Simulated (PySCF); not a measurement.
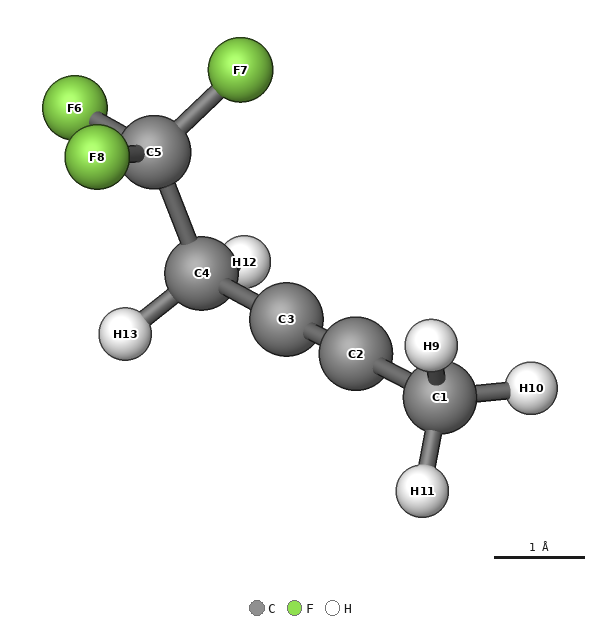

*The structure (ball-and-stick view, seen at a tilt; atoms are numbered from 1 in the order of the input).*

Bond lengths as drawn: C–C 1.20 to 1.52 Å, C–F 1.34 to 1.35 Å and C–H 1.09 Å.

# NMR shielding calculation of C5H5F3

- system: C5H5F3, SMILES CC#CCC(F)(F)F
- method: GIAO PBE0/pcSseg-1 NMR shielding, non-relativistic, gas phase (PySCF 2.14.0)

The geometry comes from this level: GFN2-xTB. Figures and captions count atoms from 1; the log counts them from 0 in places.

Log:
```
coarse grid: 11792 points
cycle   1  E = -492.2489725897  dE =  1.248e+00  |g| = 9.133e-01  |ddm| = 3.700e+00
cycle   2  E = -492.1140162848  dE =  1.350e-01  |g| = 1.338e+00  |ddm| = 1.404e+00
cycle   3  E = -492.3946045056  dE = -2.806e-01  |g| = 1.193e-01  |ddm| = 7.808e-01
cycle   4  E = -492.3960110007  dE = -1.406e-03  |g| = 9.083e-02  |ddm| = 1.603e-01
cycle   5  E = -492.3978988274  dE = -1.888e-03  |g| = 2.177e-02  |ddm| = 7.045e-02
cycle   6  E = -492.3980086054  dE = -1.098e-04  |g| = 2.820e-03  |ddm| = 2.151e-02
cycle   7  E = -492.3980103769  dE = -1.772e-06  |g| = 4.799e-04  |ddm| = 3.028e-03
final grid: 117712 points
cycle   8  E = -492.4653341529  dE = -4.397e-05  |g| = 7.248e-03  |ddm| = 4.182e-02
cycle   9  E = -492.4653305694  dE =  3.583e-06  |g| = 8.989e-03  |ddm| = 1.371e-02
cycle  10  E = -492.4653455167  dE = -1.495e-05  |g| = 8.870e-04  |ddm| = 6.448e-03
cycle  11  E = -492.4653456578  dE = -1.411e-07  |g| = 1.922e-04  |ddm| = 8.563e-04
cycle  12  E = -492.4653456627  dE = -4.866e-09  |g| = 9.211e-05  |ddm| = 1.541e-04
cycle  13  E = -492.4653456645  dE = -1.808e-09  |g| = 3.310e-05  |ddm| = 8.568e-05
cycle  14  E = -492.4653456647  dE = -2.503e-10  |g| = 6.135e-06  |ddm| = 2.535e-05
```

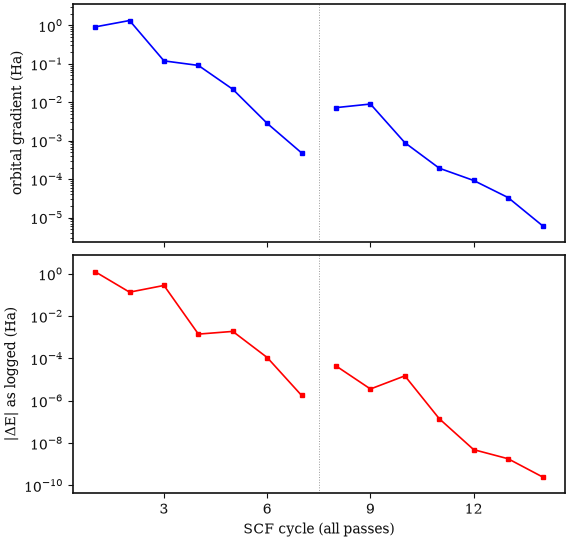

*Convergence of the self-consistent field: orbital gradient and size of the energy change against the SCF cycle. The dotted line marks the change from a coarse to the final integration grid.*

The first 7 cycles use a coarse grid, the final grid takes over at cycle 8, and the field converges after 14 cycles in all.

```
converged SCF energy = -492.4653456647

GIAO shielding tensors (ppm)
atom      isotropic    diamagn.    paramagn.     s11        s22        s33       span
  0 C      182.436     253.757     -71.321    174.793    175.058    197.455     22.662
  1 C       98.208     265.257    -167.048      7.637     15.682    271.306    263.668
  2 C      112.015     265.084    -153.069     30.227     30.881    274.937    244.710
  3 C      157.463     252.145     -94.682    141.963    153.473    176.952     34.989
  4 C       52.362     243.259    -190.897     50.277     52.336     54.474      4.197
  5 F      249.835     469.207    -219.372    163.501    243.557    342.446    178.944
  6 F      252.832     475.791    -222.959    169.160    250.838    338.497    169.337
  7 F      252.774     475.692    -222.918    169.096    250.823    338.404    169.308
  8 H       29.652      29.754      -0.102     24.368     28.254     36.334     11.966
  9 H       29.683      28.716       0.967     24.484     27.878     36.688     12.204
 10 H       29.701      28.232       1.469     24.508     27.807     36.786     12.278
 11 H       28.705      28.816      -0.110     23.965     28.221     33.930      9.965
 12 H       28.703      28.724      -0.021     23.957     28.223     33.927      9.970
```

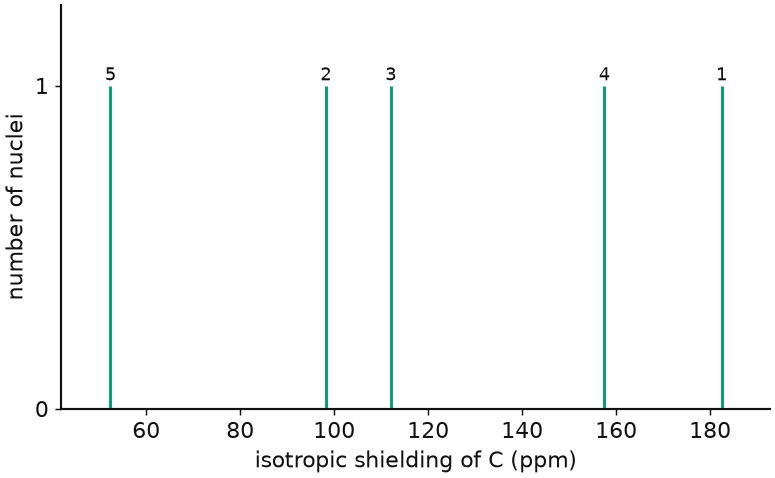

*Isotropic shieldings of the carbon nuclei in this fixed geometry, labelled by atom number; shielding grows to the right, so chemical shift grows to the left.*

The least shielded is C5 (52.4 ppm), the most shielded C1 (182.4 ppm).

The run was set up as follows.

Input:
```
{"job": {"kind": "nmr", "xc": "PBE0", "basis": "pcSseg-1", "pop": false}, "charge": 0, "multiplicity": 1}
C      2.578107     0.390748     0.893094
C      1.317618     0.116702     0.245130
C      0.284786    -0.116837    -0.314741
C     -0.996983    -0.384405    -0.941622
C     -2.129846    -0.119798     0.037024
F     -3.328634    -0.364226    -0.523167
F     -2.164072     1.151077     0.459930
F     -2.059991    -0.890125     1.131169
H      2.428581     0.460501     1.969683
H      2.986822     1.332547     0.529125
H      3.286358    -0.409934     0.683769
H     -1.144469     0.263930    -1.809716
H     -1.062666    -1.429694    -1.255997
```

The first line tells a small driver script what to run in PySCF; the rest is the geometry in Å.

Command:
```bash
OMP_NUM_THREADS=1 python <driver script> task.json out
```

Results in brief:

| quantity | value |
| --- | --- |
| outcome | converged |
| total energy | −492.465346 hartree |
| HOMO | −7.73 eV |
| LUMO | 0.99 eV |
| dipole moment | 2.56 D |
| isotropic shielding, C | 52.4 to 182.4 ppm |
| isotropic shielding, F | 249.8 to 252.8 ppm |
| isotropic shielding, H | 28.7 to 29.7 ppm |
| hardware | 1 CPU thread, shared host |
| wall time | 20 s |
| peak memory | 0.73 GiB |

Settings noted for this run: PBE0/pcSseg-1.

Hardware: one thread of Intel Xeon Platinum 8375C. The machine was shared with other jobs.
